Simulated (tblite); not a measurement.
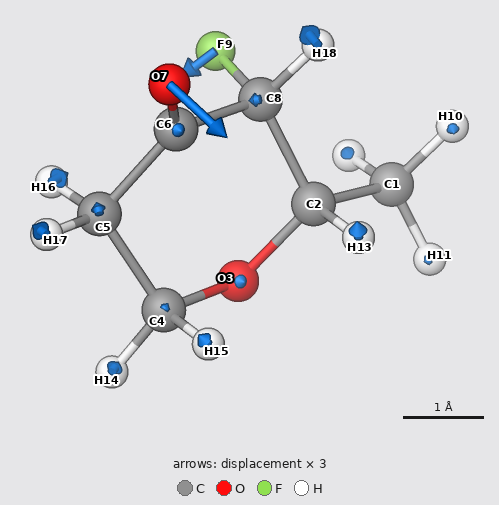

A relaxation of C6H9FO2. The starting structure is drawn; blue arrows show the displacements, 3 times their true length. The two geometries are superimposed by the best rigid fit.

Style: ball-and-stick. Shown at a tilt.

Theory: GFN2-xTB geometry optimisation, gas phase (tblite). 

**Which element moves most?**

Oxygen: up to 0.35 Å, against 0.19 Å for fluorine.

**What happened in the run?**

After 43 geometry steps the energy has fallen by 0.148 eV. An O atom moves most after the best rigid fit: 0.35 Å. By element the largest moves are O 0.35 Å, F 0.19 Å, H 0.17 Å, C 0.06 Å. Some distances before and after: C–O 1.436 → 1.400 Å, C–C 1.521 → 1.546 Å, C–O 1.226 → 1.203 Å, C–F 1.357 → 1.377 Å. Among the angles between lasting bonds that change: C–C–C 115.7° → 110.9°, C–C–O 122.1° → 125.7°, C–C–C 107.9° → 105.1°. The run took 0.44 s on 1 thread of Arm Neoverse N1, with other jobs on the host.
